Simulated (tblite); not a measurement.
Geometry relaxation of C4H10B8BrNO (part 1 of 3)

C4H10B8BrNO, computed with GFN2-xTB geometry optimisation, gas phase (tblite 0.8.0).

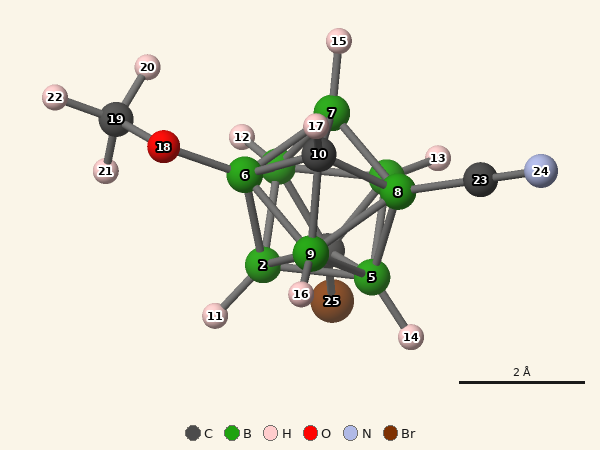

The input geometry (ball-and-stick view, seen at a tilt; atoms are numbered from 1 in the order of the input).

Input file:
```
{"job": {"kind": "relax", "xc": "GFN2-xTB", "basis": "xTB"}, "charge": 0, "multiplicity": 1}
C     -0.201200    -0.407600     2.016600
B      1.042300    -0.403200     0.896200
B     -0.200900     0.843500     0.904100
B     -1.458300    -0.401400     0.896900
B     -0.207100    -1.658600     0.906500
B      0.675600     0.478700    -0.586300
B     -1.091000     0.480900    -0.587000
B     -1.087700    -1.288100    -0.582200
B      0.681600    -1.292900    -0.584100
C     -0.208900    -0.406600    -1.697200
H      2.049300    -0.407000     1.498500
H     -0.208600     1.849700     1.500600
H     -2.467000    -0.405100     1.505600
H     -0.203900    -2.663900     1.497900
H     -1.804600     1.195600    -1.181000
H      1.388300    -2.001500    -1.174900
H     -0.205700    -0.403900    -2.787900
O      1.589700     1.387700    -1.350800
C      1.708000     2.550100    -0.570200
H      0.716200     3.025500    -0.434100
H      2.148700     2.308500     0.419000
H      2.375500     3.268000    -1.091500
C     -2.060400    -2.258900    -1.394200
N     -2.771500    -2.971300    -1.993300
Br    -0.205600    -0.403200     3.979100
```

The first line tells a small driver script what to run in tblite; the rest is the geometry in Å.

Machine: 1 CPU thread, shared host.

Launch command:
```bash
OMP_NUM_THREADS=1 python <driver script> task.json out
```

Output:
```
step      E/eV     max force
  0    -939.57874    3.327
  1    -940.13563    6.300
  2    -940.08668    7.950
  3    -940.66298    1.271
  4    -940.79512    0.984
  5    -941.00810    1.880
  6    -941.10164    0.967
  7    -941.14850    0.454
  8    -941.17084    0.338
  9    -941.18480    0.303
 10    -941.19856    0.262
 11    -941.21445    0.342
 12    -941.23122    0.317
 13    -941.24651    0.285
 14    -941.25967    0.366
 15    -941.27130    0.288
 16    -941.28020    0.237
 17    -941.28582    0.149
 18    -941.28967    0.153
 19    -941.29337    0.176
 20    -941.29741    0.174
 21    -941.30171    0.213
 22    -941.30628    0.200
 23    -941.31131    0.140
 24    -941.31628    0.160
 25    -941.31989    0.124
 26    -941.32202    0.093
 27    -941.32350    0.079
 28    -941.32508    0.099
 29    -941.32710    0.099
 30    -941.32960    0.113
 31    -941.33258    0.136
 32    -941.33608    0.216
 33    -941.33990    0.255
 34    -941.34336    0.210
 35    -941.34606    0.128
 36    -941.34821    0.108
 37    -941.35014    0.110
 38    -941.35191    0.108
 39    -941.35348    0.101
 40    -941.35487    0.086
 41    -941.35616    0.080
 42    -941.35732    0.111
 43    -941.35839    0.104
 44    -941.35954    0.108
 45    -941.36082    0.103
 46    -941.36211    0.096
 47    -941.36316    0.066
 48    -941.36382    0.056
 49    -941.36446    0.064
 50    -941.36526    0.092
 51    -941.36619    0.105
 52    -941.36716    0.079
 53    -941.36809    0.068
 54    -941.36903    0.067
 55    -941.37002    0.104
 56    -941.37095    0.103
 57    -941.37170    0.060
 58    -941.37220    0.050
 59    -941.37258    0.051
 60    -941.37299    0.061
 61    -941.37340    0.055
 62    -941.37373    0.042
 63    -941.37398    0.041
 64    -941.37420    0.058
 65    -941.37444    0.058
 66    -941.37467    0.052
 67    -941.37482    0.023
 68    -941.37487    0.017
```

Trajectory as extended XYZ (Å, eV, eV/Å), 24 frames, from step=0 to step=68:
```
25
Properties=species:S:1:pos:R:3:forces:R:3 step=0 energy=-939.57874
C    -0.2012   -0.4076    2.0166   -0.0740  -0.0200  -3.0070
B     1.0423   -0.4032    0.8962    0.9250  -0.1530   1.3010
B    -0.2009    0.8435    0.9041   -0.2310   0.7000   1.1030
B    -1.4583   -0.4014    0.8969   -0.9070  -0.0180   1.2520
B    -0.2071   -1.6586    0.9065    0.0260  -0.6970   1.0010
B     0.6756    0.4787   -0.5863    1.4300   0.8090  -2.4230
B    -1.0910    0.4809   -0.5870   -0.7820   0.5770  -1.2100
B    -1.0877   -1.2881   -0.5822   -1.3610  -1.3560  -1.7460
B     0.6816   -1.2929   -0.5841    0.4620  -0.5440  -1.1260
C    -0.2089   -0.4066   -1.6972   -0.0800  -0.1130   3.3240
H     2.0493   -0.4070    1.4985    0.3480   0.0080  -0.4070
H    -0.2086    1.8497    1.5006   -0.0380   0.3550  -0.2870
H    -2.4670   -0.4051    1.5056   -0.2330   0.0330  -0.4570
H    -0.2039   -2.6639    1.4979    0.0070  -0.4500  -0.3040
H    -1.8046    1.1956   -1.1810   -0.2830   0.2270   0.4070
H     1.3883   -2.0015   -1.1749    0.3490  -0.3950   0.3000
H    -0.2057   -0.4039   -2.7879    0.0240   0.0120   0.8630
O     1.5897    1.3877   -1.3508   -1.1330  -0.4500   1.9920
C     1.7080    2.5501   -0.5702    0.7040   0.8210  -0.3130
H     0.7162    3.0255   -0.4341    0.4850  -0.0430   0.0030
H     2.1487    2.3085    0.4190   -0.1860   0.2740  -0.3760
H     2.3755    3.2680   -1.0915   -0.3000  -0.4070   0.1970
C    -2.0604   -2.2589   -1.3942   -0.9380  -0.9600  -0.2460
N    -2.7715   -2.9713   -1.9933    1.7820   1.7930   1.4190
Br   -0.2056   -0.4032    3.9791    0.0030  -0.0010  -1.2600
25
Properties=species:S:1:pos:R:3:forces:R:3 step=1 energy=-940.13563
C    -0.2023   -0.4079    1.9737   -0.0600  -0.0080  -1.7690
B     1.0555   -0.4054    0.9148    0.3000  -0.1170   0.4040
B    -0.2042    0.8535    0.9198   -0.1750   0.2400   0.2730
B    -1.4713   -0.4017    0.9148   -0.3540  -0.0450   0.3420
B    -0.2067   -1.6685    0.9208   -0.0180  -0.3550   0.2270
B     0.6960    0.4902   -0.6209    0.7580   0.3690  -1.0870
B    -1.1021    0.4892   -0.6043   -0.4030   0.1260  -0.2950
B    -1.1071   -1.3075   -0.6071   -0.8460  -0.8340  -0.7610
B     0.6882   -1.3006   -0.6002    0.1850  -0.3280  -0.2850
C    -0.2100   -0.4082   -1.6497   -0.1080  -0.0790   1.0480
H     2.0543   -0.4069    1.4927    0.6930   0.0040  -0.1160
H    -0.2092    1.8548    1.4965   -0.0400   0.6070  -0.0670
H    -2.4703   -0.4046    1.4991   -0.5990   0.0300  -0.1510
H    -0.2038   -2.6703    1.4936    0.0100  -0.6660  -0.0970
H    -1.8087    1.1988   -1.1752   -0.5310   0.4730   0.1180
H     1.3933   -2.0072   -1.1706    0.5070  -0.5640   0.0820
H    -0.2054   -0.4038   -2.7756    0.0050  -0.0080   1.6790
O     1.5736    1.3812   -1.3224   -0.4970  -0.0500   1.0790
C     1.7180    2.5618   -0.5747    0.1110   0.2720   0.1840
H     0.7231    3.0248   -0.4341    0.4440   0.0770   0.0080
H     2.1461    2.3124    0.4137   -0.0800   0.3310  -0.2360
H     2.3712    3.2622   -1.0887    0.0830  -0.0750  -0.1530
C    -2.0738   -2.2727   -1.3978    3.6910   3.6690   3.5500
N    -2.7460   -2.9457   -1.9730   -3.0740  -3.0680  -2.6750
Br   -0.2056   -0.4032    3.9612    0.0000  -0.0030  -1.3030
25
Properties=species:S:1:pos:R:3:forces:R:3 step=2 energy=-940.08668
C    -0.2047   -0.4085    1.8841   -0.0340  -0.0140   0.9500
B     1.0792   -0.4104    0.9479   -0.4850  -0.1120  -1.0790
B    -0.2117    0.8717    0.9468   -0.1470  -0.2070  -1.0590
B    -1.4955   -0.4027    0.9459    0.3480  -0.0250  -1.1410
B    -0.2064   -1.6884    0.9449   -0.0190  -0.0810  -1.0050
B     0.7373    0.5127   -0.6878   -1.2230  -1.3800   1.7650
B    -1.1245    0.5030   -0.6338    0.0640  -0.4320   1.1850
B    -1.1483   -1.3484   -0.6549    1.6900   1.6790   2.1540
B     0.7006   -1.3170   -0.6278   -0.0400  -0.1670   1.0840
C    -0.2134   -0.4118   -1.5649   -0.1030   0.0790  -2.4430
H     2.0723   -0.4067    1.4825    1.2080  -0.0010   0.3510
H    -0.2106    1.8716    1.4895   -0.0480   0.9210   0.2610
H    -2.4844   -0.4035    1.4873   -1.2120   0.0210   0.3660
H    -0.2035   -2.6900    1.4858    0.0080  -0.9270   0.2100
H    -1.8228    1.2109   -1.1650   -0.9060   0.8350  -0.3450
H     1.4084   -2.0241   -1.1632    0.6740  -0.7620  -0.2380
H    -0.2048   -0.4037   -2.7316   -0.0510  -0.0600   2.2610
O     1.5425    1.3712   -1.2645    1.5830   1.7090  -1.2610
C     1.7342    2.5829   -0.5782   -0.8250  -0.6540   0.8890
H     0.7400    3.0251   -0.4339    0.2330   0.3380   0.0370
H     2.1410    2.3232    0.4022    0.1650   0.3880   0.1610
H     2.3663    3.2526   -1.0870    0.7870   0.5470  -0.7920
C    -2.0355   -2.2351   -1.3474   -4.8470  -4.8840  -3.9830
N    -2.7573   -2.9567   -1.9856    3.1890   3.2000   2.8800
Br   -0.2055   -0.4033    3.9149   -0.0090  -0.0100  -1.2080
25
Properties=species:S:1:pos:R:3:forces:R:3 step=3 energy=-940.66298
C    -0.2045   -0.4084    1.9112   -0.0410  -0.0220  -0.0930
B     1.0693   -0.4101    0.9311    0.1900  -0.0930  -0.3380
B    -0.2111    0.8653    0.9315   -0.1250   0.2070  -0.4030
B    -1.4867   -0.4028    0.9290   -0.2570  -0.0460  -0.3730
B    -0.2068   -1.6841    0.9308   -0.0180  -0.3570  -0.3930
B     0.7190    0.4975   -0.6587   -0.0170  -0.1550   0.3030
B    -1.1187    0.4959   -0.6169   -0.2650   0.0140   0.3060
B    -1.1274   -1.3276   -0.6279    0.1270   0.1020   0.4860
B     0.6971   -1.3144   -0.6122    0.1330  -0.2930   0.2880
C    -0.2136   -0.4105   -1.6055   -0.0470  -0.0080  -0.0790
H     2.0788   -0.4067    1.4879    0.6060   0.0000  -0.0210
H    -0.2107    1.8759    1.4934   -0.0470   0.4950  -0.0150
H    -2.4917   -0.4036    1.4931   -0.6110   0.0190  -0.0120
H    -0.2035   -2.6938    1.4894    0.0040  -0.5770  -0.0240
H    -1.8275    1.2155   -1.1703   -0.4900   0.4130   0.0300
H     1.4110   -2.0271   -1.1670    0.4050  -0.4880   0.0250
H    -0.2054   -0.4042   -2.7205   -0.0340  -0.0390   1.2700
O     1.5613    1.3863   -1.2869    0.1870   0.1690  -0.1120
C     1.7234    2.5726   -0.5695    0.0660   0.2350   0.1700
H     0.7385    3.0279   -0.4337    0.1140   0.3100   0.0750
H     2.1434    2.3242    0.4059    0.1270   0.3130   0.1960
H     2.3741    3.2594   -1.0942    0.1870   0.0090  -0.2320
C    -2.0577   -2.2574   -1.3690   -0.6980  -0.7260  -0.3640
N    -2.7522   -2.9516   -1.9794    0.5120   0.5200   0.4730
Br   -0.2056   -0.4033    3.9145   -0.0060  -0.0070  -1.1650
25
Properties=species:S:1:pos:R:3:forces:R:3 step=4 energy=-940.79512
C    -0.2055   -0.4088    1.9011   -0.0280  -0.0330  -0.1580
B     1.0741   -0.4124    0.9274    0.2880  -0.0810  -0.2470
B    -0.2142    0.8702    0.9261   -0.1030   0.2650  -0.3050
B    -1.4930   -0.4038    0.9244   -0.3500  -0.0480  -0.2630
B    -0.2071   -1.6922    0.9253   -0.0130  -0.3820  -0.2880
B     0.7218    0.4958   -0.6585   -0.0230  -0.1060   0.3170
B    -1.1253    0.4969   -0.6131   -0.3110   0.1220   0.1720
B    -1.1281   -1.3287   -0.6223    0.0300  -0.0110   0.3580
B     0.7005   -1.3212   -0.6087    0.1800  -0.3170   0.1680
C    -0.2149   -0.4109   -1.6015   -0.0280  -0.0250   0.6110
H     2.0928   -0.4067    1.4870    0.3680  -0.0010  -0.1140
H    -0.2117    1.8875    1.4928   -0.0500   0.2940  -0.1010
H    -2.5053   -0.4031    1.4922   -0.4040   0.0130  -0.0960
H    -0.2033   -2.7070    1.4885   -0.0010  -0.4020  -0.0900
H    -1.8387    1.2250   -1.1692   -0.3280   0.2380   0.1230
H     1.4205   -2.0382   -1.1661    0.2570  -0.3460   0.1000
H    -0.2059   -0.4049   -2.6907   -0.0380  -0.0410   0.5360
O     1.5629    1.3901   -1.2840    0.1410   0.1400  -0.0870
C     1.7250    2.5778   -0.5656    0.1450   0.1970   0.0270
H     0.7427    3.0336   -0.4323    0.0560   0.3340   0.0800
H     2.1452    2.3312    0.4081    0.1490   0.3000   0.2320
H     2.3779    3.2593   -1.0990    0.1440  -0.0120  -0.1670
C    -2.0635   -2.2639   -1.3680    0.4730   0.4470   0.6240
N    -2.7480   -2.9472   -1.9754   -0.5450  -0.5370  -0.4490
Br   -0.2057   -0.4035    3.8881   -0.0080  -0.0080  -0.9840
25
Properties=species:S:1:pos:R:3:forces:R:3 step=5 energy=-941.00810
C    -0.2082   -0.4106    1.8683   -0.0010  -0.0520  -0.3530
B     1.0929   -0.4192    0.9183    0.2770  -0.0520  -0.1440
B    -0.2234    0.8881    0.9118   -0.0560   0.1880  -0.1460
B    -1.5160   -0.4068    0.9130   -0.3310  -0.0280  -0.0820
B    -0.2079   -1.7190    0.9110    0.0200  -0.2610  -0.0840
B     0.7283    0.4897   -0.6555    0.1750   0.2580   0.4640
B    -1.1481    0.5037   -0.6053   -0.3060   0.2820   0.1190
B    -1.1299   -1.3323   -0.6061   -0.1750  -0.2460   0.2840
B     0.7131   -1.3439   -0.6013    0.2310  -0.2950   0.1190
C    -0.2185   -0.4127   -1.5663    0.0250  -0.0490   1.0650
H     2.1291   -0.4066    1.4811   -0.0700  -0.0080  -0.2400
H    -0.2150    1.9173    1.4881   -0.0600  -0.0820  -0.2310
H    -2.5417   -0.4018    1.4866   -0.0300  -0.0080  -0.2050
H    -0.2031   -2.7430    1.4835   -0.0140  -0.0690  -0.1840
H    -1.8686    1.2494   -1.1628   -0.0430  -0.0810   0.2250
H     1.4455   -2.0689   -1.1610   -0.0260  -0.0820   0.1830
H    -0.2079   -0.4073   -2.6218   -0.0540  -0.0520  -0.6910
O     1.5690    1.4037   -1.2759   -0.0850  -0.1410  -0.0320
C     1.7322    2.5925   -0.5580    0.2230   0.1400  -0.1470
H     0.7538    3.0526   -0.4280    0.0070   0.3540   0.0690
H     2.1518    2.3530    0.4166    0.1800   0.2800   0.2320
H     2.3888    3.2587   -1.1127    0.0770  -0.0190  -0.0300
C    -2.0706   -2.2728   -1.3554    1.1040   1.0790   1.0730
N    -2.7463   -2.9449   -1.9729   -1.0540  -1.0450  -0.8880
Br   -0.2061   -0.4040    3.8108   -0.0140  -0.0110  -0.3760
25
Properties=species:S:1:pos:R:3:forces:R:3 step=6 energy=-941.10164
C    -0.2099   -0.4126    1.8410    0.0080  -0.0570  -0.3980
B     1.1079   -0.4242    0.9107    0.1710  -0.0350  -0.1300
B    -0.2300    0.9013    0.9012   -0.0310   0.0740  -0.0900
B    -1.5345   -0.4088    0.9053   -0.2120  -0.0030  -0.0230
B    -0.2079   -1.7389    0.9017    0.0440  -0.1350   0.0050
B     0.7359    0.4906   -0.6463    0.2070   0.3540   0.5400
B    -1.1667    0.5123   -0.5982   -0.1840   0.2370   0.1600
B    -1.1332   -1.3379   -0.5907   -0.2460  -0.3170   0.2660
B     0.7245   -1.3623   -0.5944    0.1690  -0.1780   0.1550
C    -0.2202   -0.4146   -1.5306    0.0640  -0.0300   0.3780
H     2.1505   -0.4068    1.4739   -0.2370  -0.0150  -0.2470
H    -0.2180    1.9344    1.4816   -0.0650  -0.2310  -0.2490
H    -2.5647   -0.4011    1.4801    0.1100  -0.0220  -0.2040
H    -0.2033   -2.7663    1.4776   -0.0190   0.0700  -0.1900
H    -1.8878    1.2631   -1.1557    0.0440  -0.1870   0.2080
H     1.4605   -2.0891   -1.1552   -0.1280   0.0130   0.1730
H    -0.2100   -0.4096   -2.5900   -0.0640  -0.0600  -0.6170
O     1.5712    1.4100   -1.2711   -0.1480  -0.1350   0.0430
C     1.7395    2.6033   -0.5550    0.1670   0.0510  -0.1470
H     0.7613    3.0696   -0.4244    0.0750   0.3060   0.0330
H     2.1584    2.3709    0.4247    0.1620   0.2680   0.1220
H     2.3970    3.2585   -1.1217    0.0730   0.0030   0.0150
C    -2.0722   -2.2760   -1.3434    0.5840   0.5610   0.5300
N    -2.7486   -2.9467   -1.9738   -0.5240  -0.5180  -0.3910
Br   -0.2066   -0.4045    3.7587   -0.0160  -0.0120   0.0610
```

Run time: the GFN2-xTB geometry optimisation behind this (25 atoms in its input) took 1.8 s of wall time on one thread of Arm Neoverse N1, with a peak memory of 0.16 GiB. The machine was shared with other jobs.
